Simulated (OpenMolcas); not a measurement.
```
&GATEWAY
Basis set
Pr.ANO-RCC-VDZP.
Pr1 0.0 0.0 0.0 Angstrom
End of basis
Basis set
Cl.ANO-RCC-VDZP.
L1 2.883000 0.000000 0.000000 Angstrom
L2 0.000000 2.883000 0.000000 Angstrom
L3 0.000000 0.000000 2.883000 Angstrom
End of basis
Basis set
Na.EMB-AIMP.Al-Abdalla.7s4p.1s1p.ECP.Cs2NaYCl6.
PseudoCharge
* 3 symmetry-unique lattice sites within 7.6 angstrom
End of basis
Basis set
Cs.EMB-AIMP.Al-Abdalla.0s.0s.ECP.Cs2NaYCl6.
PseudoCharge
* 4 symmetry-unique lattice sites within 7.6 angstrom
End of basis
Basis set
Cl.EMB-AIMP.Al-Abdalla.0s.0s.ECP.Cs2NaYCl6.
PseudoCharge
* 12 symmetry-unique lattice sites within 7.6 angstrom
End of basis
Basis set
Y.EMB-AIMP.Al-Abdalla.0s.0s.ECP.Cs2NaYCl6.
PseudoCharge
* 6 symmetry-unique lattice sites within 7.6 angstrom
End of basis
Symmetry
XYZ
AngMom=0.0 0.0 0.0
AMFI
RICD
XField
1564 Angstrom 0
* Evjen-weighted lattice charges
&SEWARD
&RASSCF
FileOrb=start.orb
Symmetry=1
Spin=3
nActEl=2 0 0
Inactive=42 39
Ras2=0 7
CIRoot=21 21 1
SDav=21
CIMx=300
Iter=150 100
PrWF=0.3
OrbListing=Nothing
MaxOrb=0
LevShft=1.0
>>> COPY $Project.JobIph JOB001
&RASSCF
FileOrb=start.orb
Symmetry=1
Spin=1
nActEl=2 0 0
Inactive=42 39
Ras2=0 7
CIRoot=28 28 1
SDav=28
CIMx=300
Iter=150 100
PrWF=0.3
OrbListing=Nothing
MaxOrb=0
CIOnly
LevShft=1.0
>>> COPY $Project.JobIph JOB002
&RASSI
NrOfJobIphs=2 21 27
1 2 3 4 5 6 7 8 9 10 11 12 13 14 15 16 17 18 19 20 21
1 2 3 4 5 6 7 8 9 10 11 12 13 14 15 16 17 18 19 20 21 22 23 24 25 26 27
IphNames
JOB001
JOB002
EJob
SpinOrbit
DIPRint=1.0
SOCoupling=1000.0
Subsets=2
Property=9
'ANGMOM' 1 'ANGMOM' 2 'ANGMOM' 3 'MLTPL  1' 1 'MLTPL  1' 2 'MLTPL  1' 3
'AMFI' 1 'AMFI' 2 'AMFI' 3
SOProperty=3
'ANGMOM' 1 'ANGMOM' 2 'ANGMOM' 3
```

Run as:
```bash
OMP_NUM_THREADS=1 MOLCAS_MEM=2457 MOLCAS_PROJECT=a pymolcas a.inp > a.log  # once for each step of the input, in one work folder
```

Computed with OpenMolcas: state-averaged CASSCF, active space 2 electrons in the shell 4f, basis ANO-RCC-VDZP on all atoms, DKH2 scalar Hamiltonian, spin-orbit coupling by RASSI with atomic mean-field integrals.

Pr³⁺ (4f²) as a dopant in Cs₂NaYCl₆, a cluster with its 6 nearest Cl⁻ at 2.883 Å (octahedron) embedded in model potentials and point charges; the geometry was set, not optimised. The cluster and the levels that result:

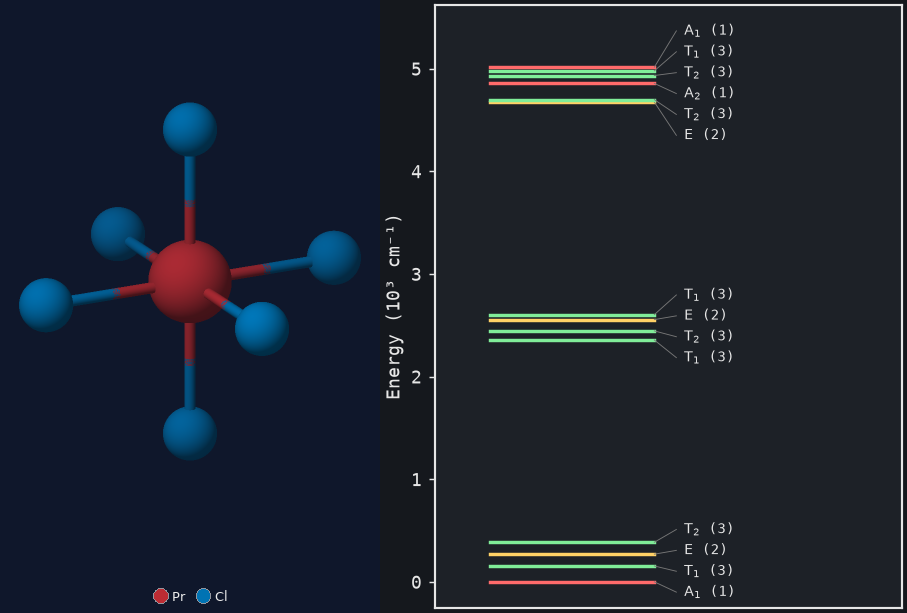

Labels give the representation in O, Td, D4 or D3 as the site allows (double group for half-integer spin) where it could be assigned and, in brackets, the degeneracy; spin-free states, where drawn, share the zero of the spin-orbit levels.

The ground level is A₁, non-degenerate, 98 % from states of spin multiplicity 3, effective J = 4.01, with |mJ| = 0 the largest share (58 %). The next level lies at 155 cm⁻¹ (T₁). The lowest J multiplet spreads over 386 cm⁻¹. The active orbitals hold 99 to 100 % metal character (Löwdin), and the Mulliken charge of the metal is +1.85.

Caveat: the geometry is set by hand, with no relaxation and no charge compensation.

The OpenMolcas run behind this (15 atoms in its input) took 48 s of wall time on one thread of Arm Neoverse V1. The host was shared with other jobs, which can slow a run.
